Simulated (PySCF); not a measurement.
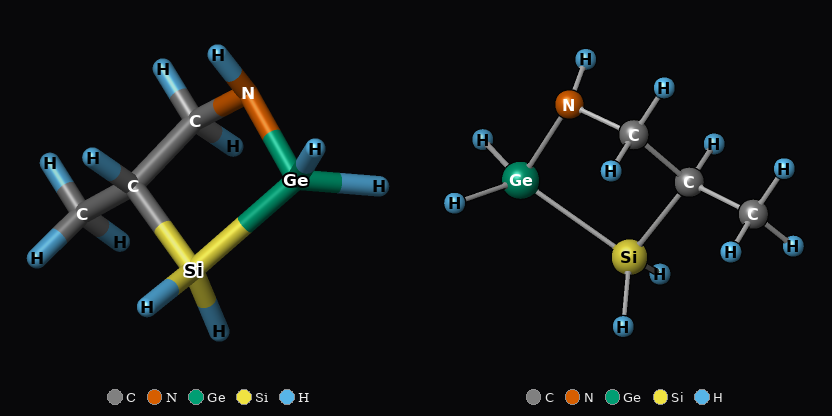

Both panels show the same species.

The computed structure is the end point of a GFN2-xTB optimisation. No frequency run is at hand to confirm it as a minimum.

Count the atoms of each element.

C3H11GeNSi, 17 atoms: 3 carbon, 11 hydrogen, 1 germanium, 1 nitrogen and 1 silicon.

What is its SMILES?

C[C@@H]1C[NH][GeH2][SiH2]1

Count the bonded pairs by element.

6 C–H, 2 C–C, 2 Ge–H, 2 Si–H, 1 C–N, 1 Ge–N, 1 Ge–Si, 1 C–Si, 1 N–H.

More results for the same structure follow; atom numbers are the same in all pictures, views and colours differ.

## Geometry

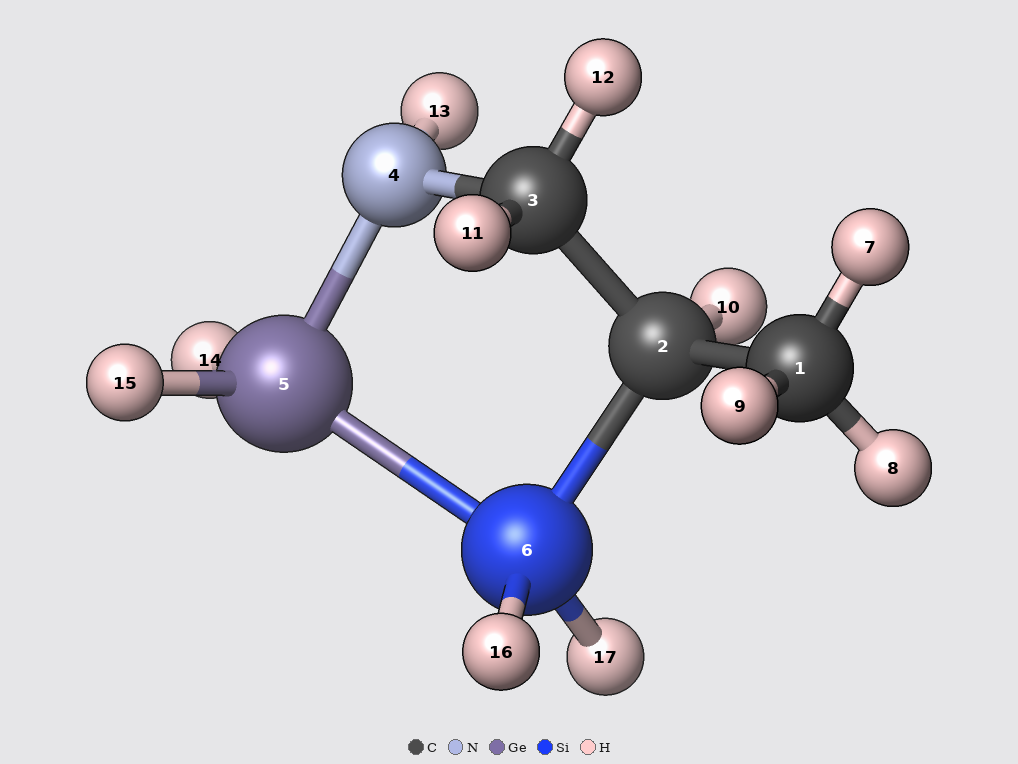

The atoms are numbered. No frequency run is at hand to confirm it as a minimum.

Which atoms are bonded, and how long are the bonds? Leave out bonds to hydrogen.

```json
{"bond": "C1–C2", "length (Å)": "1.523"}
{"bond": "C2–C3", "length (Å)": "1.543"}
{"bond": "C2–Si6", "length (Å)": "1.917"}
{"bond": "C3–N4", "length (Å)": "1.451"}
{"bond": "N4–Ge5", "length (Å)": "1.856"}
{"bond": "Ge5–Si6", "length (Å)": "2.347"}
```

## Electronic properties

No frequency run is at hand to confirm it as a minimum. Method: B3LYP/pcJ-1 (pcSseg-1 on Ge), gas phase (PySCF 2.14.0).

Estimate the dipole moment.

1.62 D.

## Spin–spin coupling

No frequency run is at hand to confirm it as a minimum. Method: B3LYP/pcJ-1 (pcSseg-1 on Ge) indirect spin-spin coupling, non-relativistic, gas phase (PySCF 2.14.0). Isotopes: 13C, 1H, 15N, 29Si.

Give the spin–spin coupling constants of these pairs, with the number of bonds between them: Si6/H17, N4/H11, Si6/H11, Si6/H8, Si6/H9.

```json
{"pair": "Si6, H17", "bonds apart": "1", "J (Hz)": "−215.5"}
{"pair": "N4, H11", "bonds apart": "2", "J (Hz)": "−4.3"}
{"pair": "Si6, H11", "bonds apart": "3", "J (Hz)": "−6.5"}
{"pair": "Si6, H8", "bonds apart": "3", "J (Hz)": "−2.1"}
{"pair": "Si6, H9", "bonds apart": "3", "J (Hz)": "−4.8"}
```

## Quadrupole coupling

No frequency run is at hand to confirm it as a minimum. Electric field gradients from the ground-state density, B3LYP/pcJ-1 (pcSseg-1 on Ge) (PySCF 2.14.0), non-relativistic apart from any core potentials.

Give the largest field-gradient component, the quadrupole coupling constant and the asymmetry for 14N at N4 (Q = 20.44 mb), 73Ge at Ge5 (Q = −196 mb).

```tsv
atom	V_zz (a.u.)	e²qQ/h (MHz)	η
N4	−1.045	−5.02	0.28
Ge5	0.985	−45.4	0.44
```

The geometry is semi-empirical. Around Ge, Si such bond lengths and angles can be off by a tenth of an ångström or more and by several degrees, and values that hang on the shape move with them.

Timing: the PySCF run behind this (17 atoms in its input) took 2.5 min of wall time on one thread of Arm Neoverse V1, with a peak memory of 1.2 GiB. The host was shared with other jobs, which can slow a run.
